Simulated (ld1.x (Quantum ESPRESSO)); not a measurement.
# Pseudopotential generation for phosphorus: PAW, PBE

Do these settings give a usable potential? It is generated, then checked for transferability, scattering, ghosts and hardness.

Method: ld1.x (Quantum ESPRESSO) 7.5, PBE, scalar-relativistic.

### 1 The atom and the settings

Typed settings, in words:

| Property | Result |
| --- | --- |
| element | phosphorus (P, Z = 15) |
| type | PAW |
| frozen core | [He] |
| valence charge | 13 |
| reference configuration | 2s2 2p6 3s2 3p3 |
| partial waves | 2s (bound): rcut 0.70, rcutus 0.80 bohr; 3s (bound): rcut 0.70, rcutus 0.80 bohr; 2p (bound): rcut 0.75, rcutus 1.00 bohr; 3p (bound): rcut 0.75, rcutus 1.00 bohr; 3d channel at 0.4 Ry: rcut 0.75, rcutus 0.85 bohr |
| local potential | all-electron potential smoothed inside 0.90 bohr (lloc = -1) |
| core correction | Bessel-smoothed model core inside 0.65 bohr |
| augmentation charge | GAUSS, radius 0.50 bohr |

An earlier all-electron run gives the scale for the radii.

All-electron outer shells of the reference configuration (PBE, scalar-relativistic, ld1.x):

| shell | level (eV) | outermost node (bohr) | outermost maximum (bohr) |
| --- | --- | --- | --- |
| 1s | -2084.17 | – | 0.07 |
| 2s | -173.99 | 0.14 | 0.42 |
| 2p | -124.49 | – | 0.36 |
| 3s | -13.97 | 0.65 | 1.58 |
| 3p | -5.51 | 0.64 | 1.83 |

### 2 The generation run

P.in

```
 &input
   title='P', zed=15., rel=1, dft='PBE', iswitch=3,
   config='[Ne] 3s2 3p3 3d-2',
   nld=3, rlderiv=1.10, eminld=-15.0, emaxld=5.0, deld=0.04
 /
 &inputp
   pseudotype=3, lpaw=.true., tm=.true., lloc=-1, rcloc=0.90,
   nlcc=.true., new_core_ps=.true., rcore=0.65,
   which_augfun='GAUSS', rmatch_augfun=0.50,
   file_pseudopw='P.UPF', file_wfcaegen='ae.wfc', file_wfcncgen='nc.wfc', file_beta='beta', file_chi='chi', file_wfcusgen='us.wfc'
 /
5
2S  1  0   2.00   0.00  0.70  0.80  0.0
3S  2  0   2.00   0.00  0.70  0.80  0.0
2P  2  1   6.00   0.00  0.75  1.00  0.0
3P  3  1   3.00   0.00  0.75  1.00  0.0
3D  3  2  -2.00   0.40  0.75  0.85  0.0
 &test
   configts(1)='2s2 2p6 3s2 3p3'
 /
```

The run is started by

```bash
$ ld1.x < P.in > P.out
```

What the program wrote to P.out (without the banner and most projector matrices):

```text
     Program LD1 v.7.5

     !!!!!!!!!!!!!!!!!!! WARNING !!!!!!!!!!!!!!!!!!!!!!!
     Message from routine ld1_readin:
     US requires at least two energies per channel 3D
     !!!!!!!!!!!!!!!!!!!!!!!!!!!!!!!!!!!!!!!!!!!!!!!!!!!
     --------------------------- All-electron run ----------------------------

     P
     scalar relativistic calculation

     atomic number is 15.00
     dft =PBE   lsd =0 sic =0 latt =0  beta=0.20 tr2=1.0E-14
     Exchange-correlation= PBE
                           (   1   4   3   4   0   0   0)
     mesh =1147 r(mesh) = 101.18493 a.u. xmin = -7.00 dx = 0.01250
     1 Ry =  13.60569312 eV, c = 137.03599908

     n l     nl                  e(Ry)          e(Ha)          e(eV)
     1 0     1S 1( 2.00)      -153.1838       -76.5919     -2084.1715
     2 0     2S 1( 2.00)       -12.7881        -6.3941      -173.9915
     2 1     2P 1( 6.00)        -9.1501        -4.5751      -124.4937
     3 0     3S 1( 2.00)        -1.0267        -0.5134       -13.9693
     3 1     3P 1( 3.00)        -0.4047        -0.2024        -5.5068

     final scf error:  4.6E-15 reached in  24 iterations

     Etot =    -683.805637 Ry,    -341.902819 Ha,   -9303.649657 eV

     Ekin =     685.944791 Ry,     342.972395 Ha,    9332.754319 eV
     Encl =   -1630.856241 Ry,    -815.428120 Ha,  -22188.929540 eV
     Eh   =     307.091979 Ry,     153.545990 Ha,    4178.199232 eV
     Exc  =     -45.986166 Ry,     -22.993083 Ha,    -625.673668 eV

     normalization and overlap integrals

     s(1S/1S) =  1.000000  <r> =   0.1036  <r2> =    0.0144  r(max) =   0.0675
     s(2S/2S) =  1.000000  <r> =   0.5197  <r2> =    0.3221  r(max) =   0.4187
     s(2P/2P) =  1.000000  <r> =   0.4853  <r2> =    0.2957  r(max) =   0.3559
     s(3S/3S) =  1.000000  <r> =   1.8959  <r2> =    4.1855  r(max) =   1.5753
     s(3P/3P) =  1.000000  <r> =   2.3728  <r2> =    6.7870  r(max) =   1.8302

     ------------------------ End of All-electron run ------------------------

     --------------------- Generating PAW atomic setup --------------------

      Generating local potential from pseudized AE potential:
      Matching radius rcloc =   0.9000

      Local pseudo, rcloc= 0.898 Estimated cut-off energy=    29.82 Ry

      Computing core charge for nlcc:

       r > 0.66 : true rho core
      Core charge pseudized with two Bessel functions
      Integrated core pseudo-charge :   0.00
      Wfc-us  2S rcutus= 0.792  Estimated cut-off energy=    82.27 Ry
      Wfc-us  3S rcutus= 0.792  Estimated cut-off energy=   165.71 Ry
      Wfc-us  2P rcutus= 0.992  Estimated cut-off energy=    85.81 Ry
      Wfc-us  3P rcutus= 0.992  Estimated cut-off energy=   166.99 Ry
      Wfc-us  3D rcutus= 0.854  Estimated cut-off energy=   143.55 Ry

     Required augmentation: GAUSS   radius:    0.500000
     Message from routine us2paw:
     GAUSS augmentation functions are ususally harder than BESSEL; use BESSEL instead unless you have discontinuity in local potential

     Estimated PAW energy = -269.295308 Ryd

     The PAW screened D coefficients
    -1.48005     0.20439     0.00000     0.00000     0.00000
     0.20439    -0.10525     0.00000     0.00000     0.00000
     0.00000     0.00000    -8.96216    -1.60784     0.00000
     0.00000     0.00000    -1.60784    -3.62001     0.00000
     0.00000     0.00000     0.00000     0.00000    -0.35648

     The PAW descreened D coefficients (US)
    -3.41587    -1.90743     0.00000     0.00000     0.00000
    -1.90743    -1.24837     0.00000     0.00000     0.00000
     0.00000     0.00000     9.27909    -3.96173     0.00000
     0.00000     0.00000    -3.96173    -8.11883     0.00000
     0.00000     0.00000     0.00000     0.00000    -0.34286

     ------------------- End of pseudopotential generation -------------------

     [... the all-electron block is printed once more ...]


     Computing logarithmic derivative in   1.10320

       Warning: n=2, l=1 expected 0 nodes, found 1
       Setting wfc to zero for this iteration
       (This warning will only be printed once per wavefunction)

     Computing logarithmic derivative in   1.10320
     Computing the partial wave expansion
     R is outside the sphere for l=    0 j= 0.00
     R is outside the sphere for l=    0 j= 0.00
     R is outside the sphere for l=    1 j= 0.00
     R is outside the sphere for l=    1 j= 0.00
     R is outside the sphere for l=    2 j= 0.00

     ---------------------- Testing the pseudopotential ----------------------

     P
     scalar relativistic calculation

     atomic number is 15.00   valence charge is 13.00
     dft = SLA  PW   PBX  PBC   lsd =0 sic =0 latt =0  beta=0.20 tr2=1.0E-14
     mesh =1147 r(mesh) = 101.18493 xmin = -7.00 dx = 0.01250

     n l     nl             e AE (Ry)        e PS (Ry)    De AE-PS (Ry)
     1 0     2S   1( 2.00)      -12.78814      -12.78771       -0.00043
     2 1     2P   1( 6.00)       -9.15012       -9.14963       -0.00049
     2 0     3S   1( 2.00)       -1.02672       -1.02667       -0.00005
     3 1     3P   1( 3.00)       -0.40475       -0.40473       -0.00002

     eps = 2.4E-15  iter =  9

     Etot =    -683.805637 Ry,    -341.902819 Ha,   -9303.649657 eV
     Etotps =  -269.295142 Ry,    -134.647571 Ha,   -3663.947059 eV

     Ekin =     257.909141 Ry,     128.954570 Ha,    3509.032625 eV
     Encl =    -655.981165 Ry,    -327.990583 Ha,   -8925.078427 eV
     Ehrt =     174.763806 Ry,      87.381903 Ha,    2377.782710 eV
     Ecxc =     -45.986923 Ry,     -22.993462 Ha,    -625.683967 eV
     (Ecc =      -0.000606 Ry,      -0.000303 Ha,      -0.008247 eV)

     ---------------------- End of pseudopotential test ----------------------
```

It took 1.7 s on 1 thread of Intel Xeon 6975P-C, shared host. This counts the later configuration tests of the new file too.

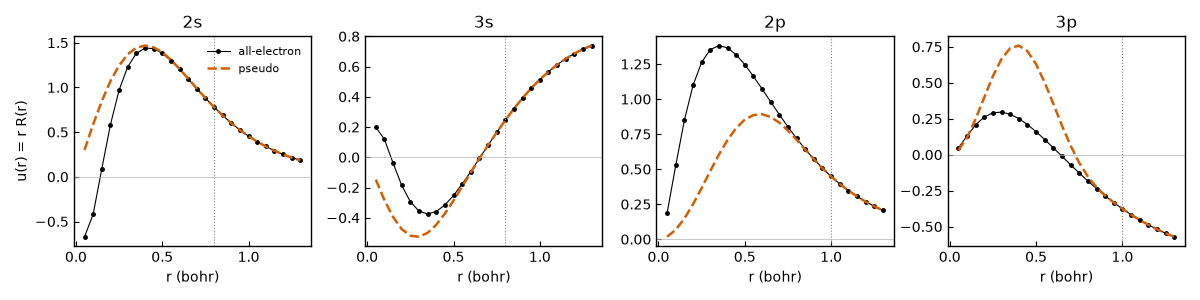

All-electron and pseudo partial waves (2s, 3s, 2p, 3p), with the matching radii dotted. The curves join 26 sampled radii.

### 3 Configuration tests

P.test.in

```
 &input
   title='P', zed=15., rel=1, dft='PBE', iswitch=2,
   config='[Ne] 3s2 3p3 3d-2'
 /
 &test
   file_pseudo='P.UPF', nconf=8,
   configts(1)='2s2 2p6 3s2 3p3',
   configts(2)='2s2 2p6 3s2 3p2',
   configts(3)='2s2 2p6 3s2 3p1',
   configts(4)='2s2 2p6 3s2 3p0',
   configts(5)='2s2 2p6 3s1 3p4',
   configts(6)='2s2 2p6 3s1 3p0',
   configts(7)='2s2 2p6 3s2 3p3.3',
   configts(8)='2s2 2p6 3s1 3p3'
 /
```

The run is started by

```bash
$ ld1.x < P.test.in > P.test.out
```

P.test.out, the pseudopotential blocks, each with the warnings that came before it:

```text
     Warning: n=2, l=1 expected 0 nodes, found 1
     ---------------------- Testing the pseudopotential ----------------------

     P
     scalar relativistic calculation

     atomic number is 15.00   valence charge is 13.00
     dft =SLA  PW   PBX  PBC   lsd =0 sic =0 latt =0  beta=0.20 tr2=1.0E-14
     mesh =1147 r(mesh) = 101.18493 xmin = -7.00 dx = 0.01250

     n l     nl             e AE (Ry)        e PS (Ry)    De AE-PS (Ry)
     1 0     2S   1( 2.00)      -12.78814      -12.78771       -0.00043
     2 1     2P   1( 6.00)       -9.15012       -9.14963       -0.00049
     2 0     3S   1( 2.00)       -1.02672       -1.02667       -0.00005
     3 1     3P   1( 3.00)       -0.40475       -0.40473       -0.00002

     eps = 2.3E-15  iter =  9

     Etot =    -683.805637 Ry,    -341.902819 Ha,   -9303.649656 eV
     Etotps =  -269.295142 Ry,    -134.647571 Ha,   -3663.947059 eV

     Ekin =     257.909141 Ry,     128.954570 Ha,    3509.032625 eV
     Encl =    -655.981165 Ry,    -327.990583 Ha,   -8925.078426 eV
     Ehrt =     174.763806 Ry,      87.381903 Ha,    2377.782709 eV
     Ecxc =     -45.986923 Ry,     -22.993462 Ha,    -625.683967 eV
     (Ecc =      -0.000606 Ry,      -0.000303 Ha,      -0.008247 eV)

     ---------------------- End of pseudopotential test ----------------------
```

7 tests gave no usable energy difference (2s2 2p6 3s2 3p2; 2s2 2p6 3s2 3p1; 2s2 2p6 3s2 3p0; 2s2 2p6 3s1 3p4; others); the test run stopped with "negative rho".

### 4 Scattering by logarithmic derivatives

Taken from the files of the generation run. The phase is arctan(r·u′/u) with u = r·R, unwrapped, with energies in Ry. A pole is an energy at which the radial function vanishes at the test radius. The pseudo phase is shifted by a multiple of π to meet the all-electron one at the reference energy. Levels narrower than the energy grid can be missing from the poles. The last column is the largest difference on the grid between −1 and +1 Ry.

| channel | radius (bohr) | reference (Ry) | poles AE | poles PS | window around the reference with phases within 0.05 rad (Ry) | largest difference near zero (rad) |
| --- | --- | --- | --- | --- | --- | --- |
| s | 1.10 | -1.03 | -12.04 | -12.04 | the whole range | 0.000 |
| p | 1.10 | -0.40 | -8.46 | -8.46 | the whole range | 0.000 |
| d | 1.10 | 0.40 | none | none | the whole range | 0.000 |

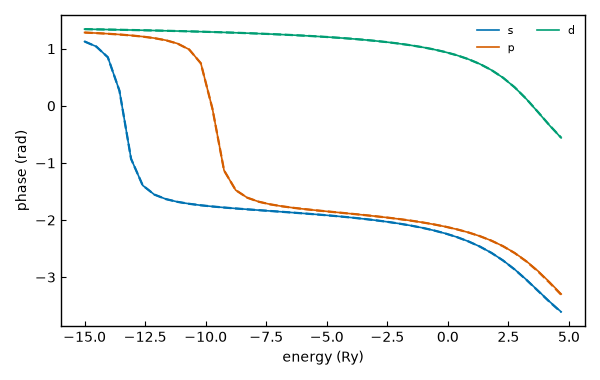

Phases by channel: all-electron solid, pseudo dashed.

### 5 Cutoff and ghost test in a Bessel basis

This step uses the generator's waves and projectors in a separate script. Basis: spherical Bessel functions vanishing at 20 bohr, q² up to the cutoff; potential fixed at the reference.

All-electron valence levels (Ry): 2s -12.7881, 3s -1.0267, 2p -9.1501, 3p -0.4047. The lowest levels of each channel (Ry) by cutoff; the last column sums, over occupied levels, occupation times the distance from the level at 400 Ry. A positive value at high cutoff is not a bound level.

```csv
cutoff (Ry),s #1,s #2,p #1,p #2,d #1,f #1,Σ f·Δε (mRy)
8,-8.0675,-0.4309,-3.5396,-0.0350,0.0641,0.1143,45405.3
15,-10.3877,-0.6593,-6.7039,-0.1203,0.0639,0.1143,21066.7
25,-11.8717,-0.8315,-8.3336,-0.1895,0.0638,0.1143,7768.7
40,-12.5781,-0.9376,-8.9646,-0.2324,0.0637,0.1143,2229.0
55,-12.7346,-0.9769,-9.1098,-0.2542,0.0637,0.1143,900.4
80,-12.7829,-1.0058,-9.1478,-0.2904,0.0636,0.1143,409.9
110,-12.7874,-1.0220,-9.1492,-0.3700,0.0636,0.1143,121.0
160,-12.7879,-1.0266,-9.1500,-0.4024,0.0636,0.1143,8.4
230,-12.7881,-1.0267,-9.1501,-0.4045,0.0636,0.1143,1.0
260,-12.7881,-1.0268,-9.1501,-0.4045,0.0636,0.1143,0.9
350,-12.7882,-1.0268,-9.1501,-0.4047,0.0636,0.1143,0.1
400,-12.7882,-1.0268,-9.1501,-0.4047,0.0636,0.1143,0.0
```

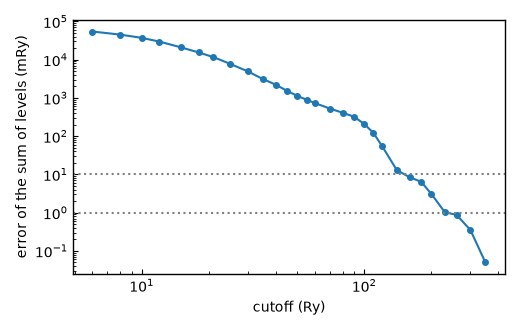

Occupation-weighted error of the valence levels against the cutoff; the dotted lines mark 10 and 1 mRy.

The sum stays within 10 mRy from 160 Ry and within 1 mRy from 260 Ry. The sum leaves out empty levels, which can need more. Ghost test: no level below the all-electron spectrum of its channel (s, p, d, f tested).

### 6 Outcome

| quantity | value |
| --- | --- |
| cutoffs for 10 and 1 mRy, occupied levels | 160 Ry and 260 Ry |
| bound ghosts | none found |
| configuration tests | no usable energy difference |
| largest phase difference near zero energy, channels read | 0.000 rad |
| lowest eigenvalue of the overlap (Bessel basis) | 0.127 (p) |

**Reading.** The test run broke off, so later configurations gave nothing; no test gave an energy difference. It counts as very hard, with 160 Ry needed at the looser tolerance. The slowest occupied level is 3p: taken alone it needs 200 Ry to come within 1 mRy, against 140 Ry for 3s. The Bessel-basis test finds no level below the valence levels. Near zero energy the phases of the channels with partial waves agree within 0.001 rad. These are tests on the free atom; a crystal test is still owed.
